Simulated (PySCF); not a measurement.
```xyz
6
charge 0, multiplicity 1
F     0.9911    1.4613    0.1465
C     0.6715    0.1754    0.0669
C    -0.5935   -0.2139   -0.0617
F    -1.6220    0.5892   -0.1230
F    -0.9423   -1.4743   -0.1414
H     1.4951   -0.5376    0.1127
```

Work out the structure from the coordinates.

The molecule is C2HF3. As SMILES it reads `FC=C(F)F`. It has no ring. Among its groups: alkene, C–F bond. The point group is Cs. All atoms lie on one plane. Coordination: 2 C trigonal planar.

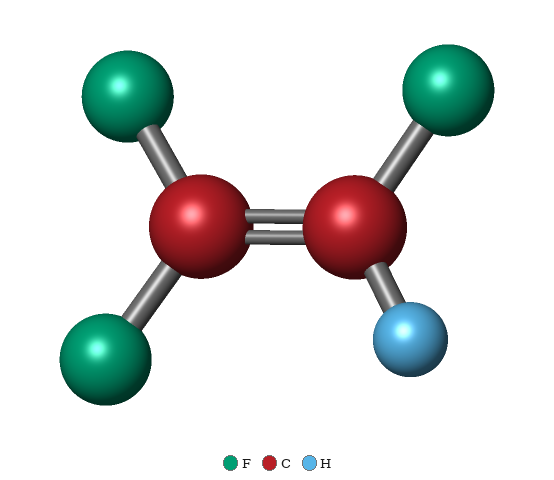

The picture comes from a calculation with PySCF.

Timing: the B3LYP/pcSseg-2 NMR shielding run behind this (6 atoms in its input) took 9.3 s of wall time on one thread of Arm Neoverse V1, with a peak memory of 0.73 GiB. The host was shared with other jobs.
